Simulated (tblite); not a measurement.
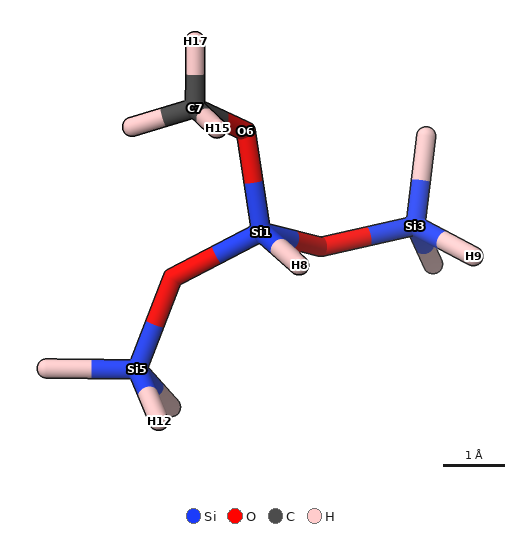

*The input geometry (stick view, seen at a tilt; atoms are numbered from 1 in the order of the input).*

**CH10O3Si3: geometry relaxation**

CH10O3Si3, computed with GFN2-xTB geometry optimisation, gas phase (tblite 0.8.0).

The input
```
{"job": {"kind": "relax", "xc": "GFN2-xTB", "basis": "xTB"}, "charge": 0, "multiplicity": 1}
Si    -0.108109     0.175992    -0.149344
O     -1.156755    -1.059610     0.135988
Si    -2.786348    -1.337660     0.038866
O      1.451341    -0.323061     0.079948
Si     2.494657    -1.425937    -0.522558
O     -0.447079     1.460195     0.884907
C      0.369159     2.591872     0.786099
H     -0.244372     0.631689    -1.543362
H     -3.277991    -1.043458    -1.315297
H     -3.063000    -2.757349     0.356867
H     -3.514142    -0.488732     1.014112
H      2.706701    -1.156697    -1.976048
H      1.987372    -2.800931    -0.356540
H      3.824260    -1.319649     0.145408
H      0.352133     3.052400    -0.216318
H      1.400686     2.401539     1.083158
H     -0.026623     3.347712     1.472575
```

The first line tells a small driver script what to run in tblite; the rest is the geometry in Å.

Hardware: 1 CPU thread, shared host.

Command:
```bash
OMP_NUM_THREADS=1 python <driver script> task.json out
```

What the program printed
```
step      E/eV     max force
  0    -677.25004    1.943
  1    -677.33979    0.936
  2    -677.39722    0.691
  3    -677.42912    0.547
  4    -677.45732    0.329
  5    -677.47195    0.380
  6    -677.50606    0.428
  7    -677.53046    0.391
  8    -677.54388    0.192
  9    -677.54877    0.150
 10    -677.55254    0.190
 11    -677.55668    0.177
 12    -677.56090    0.152
 13    -677.56399    0.127
 14    -677.56597    0.111
 15    -677.56755    0.109
 16    -677.56916    0.089
 17    -677.57078    0.108
 18    -677.57232    0.104
 19    -677.57363    0.101
 20    -677.57468    0.086
 21    -677.57565    0.081
 22    -677.57674    0.114
 23    -677.57799    0.114
 24    -677.57926    0.084
 25    -677.58047    0.092
 26    -677.58174    0.096
 27    -677.58318    0.133
 28    -677.58468    0.120
 29    -677.58600    0.102
 30    -677.58712    0.089
 31    -677.58828    0.085
 32    -677.58950    0.101
 33    -677.59049    0.066
 34    -677.59112    0.058
 35    -677.59166    0.055
 36    -677.59237    0.080
 37    -677.59325    0.090
 38    -677.59409    0.060
 39    -677.59477    0.060
 40    -677.59541    0.065
 41    -677.59625    0.083
 42    -677.59743    0.083
 43    -677.59877    0.105
 44    -677.59998    0.099
 45    -677.60102    0.087
 46    -677.60192    0.077
 47    -677.60270    0.075
 48    -677.60346    0.075
 49    -677.60444    0.080
 50    -677.60587    0.098
 51    -677.60749    0.141
 52    -677.60904    0.182
 53    -677.61077    0.129
 54    -677.61241    0.090
 55    -677.61341    0.099
 56    -677.61502    0.093
 57    -677.61607    0.067
 58    -677.61714    0.095
 59    -677.61836    0.098
 60    -677.61745    0.295
 61    -677.62008    0.075
 62    -677.62106    0.070
 63    -677.62112    0.292
 64    -677.62363    0.057
 65    -677.62486    0.065
 66    -677.62230    0.353
 67    -677.62663    0.062
 68    -677.62761    0.065
 69    -677.62524    0.382
 70    -677.62953    0.060
 71    -677.63047    0.080
 72    -677.62831    0.370
 73    -677.63254    0.081
 74    -677.63348    0.083
 75    -677.63208    0.383
 76    -677.63625    0.097
 77    -677.63744    0.082
 78    -677.63787    0.296
 79    -677.64103    0.069
 80    -677.64209    0.064
 81    -677.64375    0.120
 82    -677.64467    0.057
 83    -677.64539    0.054
 84    -677.64648    0.056
 85    -677.64690    0.043
 86    -677.64716    0.034
 87    -677.64736    0.034
 88    -677.64753    0.033
 89    -677.64773    0.035
 90    -677.64793    0.033
 91    -677.64813    0.030
 92    -677.64830    0.026
 93    -677.64844    0.027
 94    -677.64860    0.031
 95    -677.64882    0.038
 96    -677.64909    0.039
 97    -677.64938    0.040
 98    -677.64968    0.040
 99    -677.65000    0.055
100    -677.65040    0.063
101    -677.65091    0.055
102    -677.65147    0.046
103    -677.65203    0.048
104    -677.65257    0.056
105    -677.65316    0.058
106    -677.65369    0.050
107    -677.65408    0.045
108    -677.65434    0.035
109    -677.65459    0.046
110    -677.65491    0.041
111    -677.65536    0.045
112    -677.65557    0.039
113    -677.65575    0.031
114    -677.65593    0.027
115    -677.65612    0.032
116    -677.65628    0.030
117    -677.65640    0.023
118    -677.65652    0.021
119    -677.65667    0.028
120    -677.65687    0.035
121    -677.65710    0.038
122    -677.65733    0.040
123    -677.65756    0.036
124    -677.65779    0.038
125    -677.65804    0.042
126    -677.65827    0.037
127    -677.65847    0.034
128    -677.65868    0.037
129    -677.65895    0.050
130    -677.65934    0.059
131    -677.65986    0.056
132    -677.66040    0.057
133    -677.66086    0.046
134    -677.66117    0.038
135    -677.66137    0.048
136    -677.66149    0.048
137    -677.66162    0.022
138    -677.66173    0.020
139    -677.66180    0.020
140    -677.66188    0.019
141    -677.66193    0.017
142    -677.66196    0.012
143    -677.66198    0.013
144    -677.66200    0.011
145    -677.66202    0.014
146    -677.66205    0.018
147    -677.66209    0.019
148    -677.66214    0.026
149    -677.66222    0.027
150    -677.66229    0.022
151    -677.66237    0.022
152    -677.66244    0.029
153    -677.66254    0.032
154    -677.66267    0.033
155    -677.66279    0.026
156    -677.66288    0.022
157    -677.66294    0.019
158    -677.66300    0.017
159    -677.66306    0.015
160    -677.66311    0.012
161    -677.66316    0.012
162    -677.66319    0.011
163    -677.66321    0.011
164    -677.66323    0.011
165    -677.66325    0.014
166    -677.66328    0.014
167    -677.66331    0.014
168    -677.66334    0.017
169    -677.66337    0.014
170    -677.66339    0.011
171    -677.66341    0.014
172    -677.66344    0.021
173    -677.66349    0.030
174    -677.66359    0.037
175    -677.66378    0.038
176    -677.66403    0.037
177    -677.66427    0.036
178    -677.66454    0.051
179    -677.66479    0.061
180    -677.66505    0.060
181    -677.66533    0.086
182    -677.66575    0.049
183    -677.66610    0.030
184    -677.66633    0.038
185    -677.66662    0.042
186    -677.66704    0.053
187    -677.66762    0.063
188    -677.66815    0.074
189    -677.66855    0.052
190    -677.66869    0.099
191    -677.66916    0.051
192    -677.66951    0.030
193    -677.67012    0.051
194    -677.67039    0.052
195    -677.67074    0.044
196    -677.67120    0.042
197    -677.67151    0.052
198    -677.67170    0.067
199    -677.67195    0.057
200    -677.67221    0.051
201    -677.67221    0.051
202    -677.67410    0.042
203    -677.67471    0.044
204    -677.67559    0.029
205    -677.67514    0.130
206    -677.67620    0.037
207    -677.67646    0.041
208    -677.67675    0.039
209    -677.67695    0.028
210    -677.67719    0.030
211    -677.67734    0.043
212    -677.67728    0.069
213    -677.67657    0.106
214    -677.67708    0.090
215    -677.67688    0.107
216    -677.67751    0.029
217    -677.67762    0.040
218    -677.67773    0.019
219    -677.67785    0.029
220    -677.67798    0.023
221    -677.67820    0.049
222    -677.67799    0.114
223    -677.67849    0.027
224    -677.67859    0.035
225    -677.67880    0.049
226    -677.67890    0.039
227    -677.67881    0.055
228    -677.67922    0.041
229    -677.67917    0.062
230    -677.67939    0.026
231    -677.67938    0.079
232    -677.67960    0.021
233    -677.67971    0.021
234    -677.67980    0.040
235    -677.67990    0.043
236    -677.68005    0.030
237    -677.68009    0.031
238    -677.68016    0.058
239    -677.68018    0.042
240    -677.68028    0.026
241    -677.68034    0.023
242    -677.68043    0.034
243    -677.68056    0.025
244    -677.68059    0.036
245    -677.68045    0.052
246    -677.68071    0.036
247    -677.68071    0.027
248    -677.68078    0.015
249    -677.68078    0.014
250    -677.68080    0.009
251    -677.68081    0.009
252    -677.68083    0.007
```

Trajectory as extended XYZ (Å, eV, eV/Å), 6 of the 27 frames kept, from step=0 to step=252
```
17
Properties=species:S:1:pos:R:3:forces:R:3 step=0 energy=-677.25004
Si   -0.1081    0.1760   -0.1493   -0.1970   0.2190   0.8060
O    -1.1568   -1.0596    0.1360   -0.0870   0.7250  -0.1760
Si   -2.7863   -1.3377    0.0389    0.0450   0.1130   0.3180
O     1.4513   -0.3231    0.0799   -0.7740  -0.0170  -0.2060
Si    2.4947   -1.4259   -0.5226    0.4470  -0.2890  -0.3790
O    -0.4471    1.4602    0.8849    0.6490  -1.3530  -1.2350
C     0.3692    2.5919    0.7861   -0.2180   0.8180   0.2270
H    -0.2444    0.6317   -1.5434    0.0470  -0.1660   0.3090
H    -3.2780   -1.0435   -1.3153    0.1940   0.0150   0.0790
H    -3.0630   -2.7573    0.3569    0.4080   0.2950  -0.0600
H    -3.5141   -0.4887    1.0141    0.2960  -0.1480  -0.2350
H     2.7067   -1.1567   -1.9760   -0.1640   0.0010   0.4390
H     1.9874   -2.8009   -0.3565   -0.0400   0.2870   0.0290
H     3.8243   -1.3196    0.1454   -0.6020   0.2310   0.0020
H     0.3521    3.0524   -0.2163    0.0600  -0.3970   0.1740
H     1.4007    2.4015    1.0832    0.0230  -0.2280  -0.1630
H    -0.0266    3.3477    1.4726   -0.0870  -0.1060   0.0700
17
Properties=species:S:1:pos:R:3:forces:R:3 step=50 energy=-677.60587
Si   -0.1439    0.2661   -0.4255   -0.0640   0.0380   0.0530
O    -1.2699   -0.8259   -0.0765   -0.0380  -0.0070  -0.0120
Si   -2.8016   -1.3270    0.0904    0.0140   0.0090   0.0790
O     1.3190   -0.3903   -0.2483    0.0040   0.0310   0.0110
Si    2.4748   -1.4870   -0.5247    0.0480  -0.0390  -0.0500
O    -0.3601    1.4549    0.6430   -0.0060   0.0000  -0.0020
C     0.4161    2.5953    0.8661    0.0070   0.0310  -0.0510
H    -0.2794    0.6737   -1.8113   -0.0010   0.0590  -0.0560
H    -3.4715   -1.2091   -1.2076    0.0440  -0.0020   0.0110
H    -2.6532   -2.7169    0.5212   -0.0020   0.0200  -0.0210
H    -3.4927   -0.5098    1.0921    0.0560  -0.0200  -0.0460
H     2.9165   -1.3439   -1.9168   -0.0260   0.0160   0.0560
H     1.9326   -2.8201   -0.2859   -0.0030  -0.0510   0.0120
H     3.5269   -1.1220    0.4231    0.0000   0.0050   0.0040
H     0.4210    3.2389   -0.0170   -0.0590   0.0120  -0.0170
H     1.4531    2.3334    1.0906   -0.0490  -0.0540   0.0650
H    -0.0258    3.1381    1.7055    0.0760  -0.0490  -0.0380
17
Properties=species:S:1:pos:R:3:forces:R:3 step=100 energy=-677.65040
Si   -0.2888    0.4919   -0.9009   -0.0120   0.0100  -0.0290
O    -1.5616   -0.4858   -0.8246    0.0080  -0.0120  -0.0160
Si   -2.5511   -1.3449    0.1308   -0.0100  -0.0430   0.0450
O     1.1073   -0.3257   -0.9363   -0.0320   0.0210   0.0210
Si    2.1774   -1.3797   -0.3317   -0.0020   0.0230   0.0050
O    -0.4074    1.4237    0.4132    0.0210  -0.0020   0.0180
C     0.5386    2.3312    0.8961    0.0040   0.0190   0.0020
H    -0.3477    1.1905   -2.1684   -0.0010  -0.0120  -0.0100
H    -3.6182   -1.7436   -0.7821    0.0080  -0.0070  -0.0450
H    -1.8105   -2.4929    0.6618   -0.0060   0.0120  -0.0060
H    -3.0585   -0.5077    1.2167    0.0170   0.0030   0.0100
H     3.1478   -1.5264   -1.4147   -0.0200  -0.0130   0.0060
H     1.4952   -2.6261    0.0127    0.0140   0.0020  -0.0040
H     2.7958   -0.7773    0.8560   -0.0250  -0.0140  -0.0050
H     0.5036    3.2568    0.3166    0.0170   0.0010  -0.0060
H     1.5461    1.9148    0.8370    0.0150   0.0090  -0.0040
H     0.2938    2.5494    1.9360    0.0020   0.0030   0.0170
17
Properties=species:S:1:pos:R:3:forces:R:3 step=160 energy=-677.66311
Si   -0.3424    0.5915   -0.8406    0.0010   0.0030  -0.0100
O    -1.6370   -0.3445   -0.6864   -0.0010  -0.0040   0.0080
Si   -2.4758   -1.4798    0.1096   -0.0030   0.0030   0.0010
O     1.0215   -0.2787   -0.9086    0.0070   0.0040   0.0070
Si    2.0004   -1.4038   -0.2794   -0.0040  -0.0060   0.0000
O    -0.3463    1.5663    0.4480   -0.0040   0.0020  -0.0050
C     0.6709    2.4435    0.8370   -0.0050  -0.0030   0.0010
H    -0.4366    1.2481   -2.1287    0.0070  -0.0030   0.0050
H    -3.4235   -1.9435   -0.9022    0.0050   0.0030   0.0090
H    -1.5768   -2.5493    0.5490   -0.0040   0.0010   0.0000
H    -3.1336   -0.8524    1.2556    0.0070  -0.0040  -0.0070
H     3.0643   -1.5008   -1.2750    0.0060   0.0070  -0.0080
H     1.2680   -2.6569   -0.1077   -0.0060  -0.0090  -0.0050
H     2.5083   -0.9275    1.0112   -0.0070   0.0070   0.0040
H     0.6525    3.3424    0.2166    0.0030   0.0030  -0.0100
H     1.6520    1.9724    0.7430   -0.0010   0.0000   0.0000
H     0.4960    2.7213    1.8769    0.0000  -0.0050   0.0070
17
Properties=species:S:1:pos:R:3:forces:R:3 step=210 energy=-677.67719
Si   -0.3349    0.5908   -0.8260    0.0060   0.0070   0.0010
O    -1.6228   -0.3309   -0.5560    0.0010   0.0120  -0.0070
Si   -2.3092   -1.4844    0.3509   -0.0180  -0.0140   0.0100
O     1.0435   -0.2546   -0.7513   -0.0030   0.0030   0.0010
Si    1.8495   -1.5808   -0.2911    0.0000   0.0010  -0.0020
O    -0.3577    1.7231    0.3248    0.0070   0.0080  -0.0010
C     0.6529    2.6481    0.6084   -0.0040   0.0110   0.0010
H    -0.4352    1.0786   -2.1870    0.0010  -0.0030   0.0050
H    -3.4767   -1.8539   -0.4477    0.0160   0.0060   0.0120
H    -1.3702   -2.5986    0.5108   -0.0070   0.0050  -0.0010
H    -2.6702   -0.9226    1.6530    0.0050  -0.0080  -0.0120
H     3.2259   -1.2543   -0.6616    0.0010   0.0000   0.0000
H     1.3242   -2.7300   -1.0272    0.0000  -0.0020   0.0000
H     1.7024   -1.7695    1.1536    0.0000  -0.0010   0.0030
H     0.6489    3.4516   -0.1331    0.0010  -0.0220   0.0190
H     1.6341    2.1679    0.6010   -0.0080   0.0090   0.0000
H     0.4575    3.0677    1.5969    0.0020  -0.0130  -0.0270
17
Properties=species:S:1:pos:R:3:forces:R:3 step=252 energy=-677.68083
Si   -0.2474    0.4865   -0.8358   -0.0030   0.0010  -0.0010
O    -1.5567   -0.3875   -0.5161    0.0010   0.0000   0.0000
Si   -2.1982   -1.6746    0.2261    0.0000  -0.0030   0.0010
O     1.1138   -0.2489   -0.3602    0.0010   0.0010  -0.0010
Si    1.8499   -1.5265    0.3081   -0.0050  -0.0040   0.0010
O    -0.4616    1.8537   -0.0089   -0.0030  -0.0040  -0.0010
C     0.4626    2.8905    0.1474    0.0010   0.0070   0.0000
H    -0.1494    0.6422   -2.2748    0.0000   0.0000   0.0000
H    -3.5740   -1.6704   -0.2631    0.0030  -0.0010   0.0010
H    -1.4568   -2.8672   -0.1920   -0.0030   0.0040   0.0000
H    -2.1161   -1.5047    1.6772    0.0000   0.0000  -0.0020
H     3.2402   -1.0807    0.3893    0.0030   0.0010  -0.0010
H     1.6816   -2.6775   -0.5797    0.0010   0.0020   0.0000
H     1.2744   -1.7935    1.6268    0.0010   0.0000   0.0020
H     0.5180    3.4883   -0.7658   -0.0010  -0.0040   0.0050
H     1.4569    2.4979    0.3699    0.0010   0.0020   0.0020
H     0.1246    3.5201    0.9714    0.0030  -0.0020  -0.0060
```

Results in brief

```tsv
quantity	value
outcome	converged
total energy	−677.6808 eV
wall time	6.9 s
peak memory	0.18 GiB
```

Hardware: one thread of Arm Neoverse V1. The machine was shared with other jobs.
